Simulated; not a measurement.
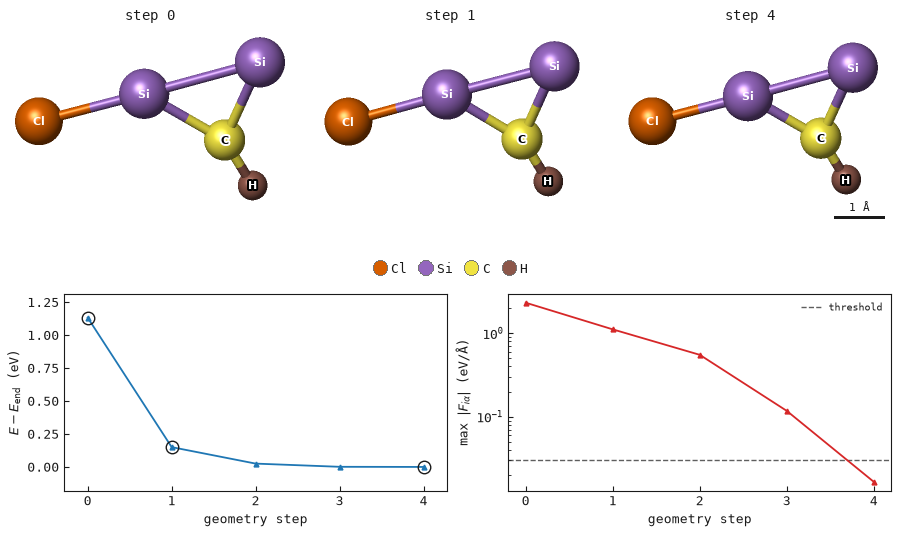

Frames of a relaxation of CHClSi2, marked on the history of the run. The picture is a ball-and-stick view, seen at a tilt.



Method: RKS PBE-D4/def2-SVP.

Input
```yaml
crystal:
  periodic: [false, false, false]
  atoms:
    - {symbol: Cl, position_ang: [-2.365944, -1.605951, 0.768676]}
    - {symbol: Si, position_ang: [-0.975472, -0.098059, -0.244150]}
    - {symbol: Si, position_ang: [0.538158, 1.575084, -1.378181]}
    - {symbol: C, position_ang: [0.898146, 0.199598, 0.116053]}
    - {symbol: H, position_ang: [1.905112, -0.070673, 0.737602]}
basis:
  gaussian: {orbitals: def2-SVP}
hamiltonian: {xc: pbe, dispersion: d4}
relax: {f_tol: 0.03, max_steps: 250}
```

Run as
```bash
dft run in.yaml --threads 2 --pin off --events-out ev --progress --plain --max-ram 4352MiB
```

What happens along the run?

The atom that moves furthest after the best rigid fit is Cl1 (0.27 Å). Largest moves by element: Cl 0.27 Å, Si 0.20 Å, H 0.19 Å, C 0.09 Å. Near-neighbour distances that change, for instance: Si2–Si3 2.525 → 2.288 Å, Cl1–Si2 2.288 → 2.078 Å, Si3–C4 2.063 → 1.873 Å, Si2–C4 1.931 → 1.750 Å. After 4 geometry steps the energy has fallen by 1.133 eV. Largest force component: 2.3 eV/Å at the start, 0.017 eV/Å at the end. Cost: 6 s on 2 threads of Arm Neoverse V1 (shared host). From step 0 to 1: Cl1 moves most (0.19 Å), energy −0.983 eV. From step 1 to 4: Cl1 moves most (0.08 Å), energy −0.150 eV.

```json
{"step": "0", "E − E(0), eV": "0.0000", "largest force component, eV/Å": "2.3252"}
{"step": "1", "E − E(0), eV": "-0.9826", "largest force component, eV/Å": "1.1141"}
{"step": "2", "E − E(0), eV": "-1.1076", "largest force component, eV/Å": "0.5517"}
{"step": "3", "E − E(0), eV": "-1.1319", "largest force component, eV/Å": "0.1174"}
{"step": "4", "E − E(0), eV": "-1.1330", "largest force component, eV/Å": "0.0165"}
```
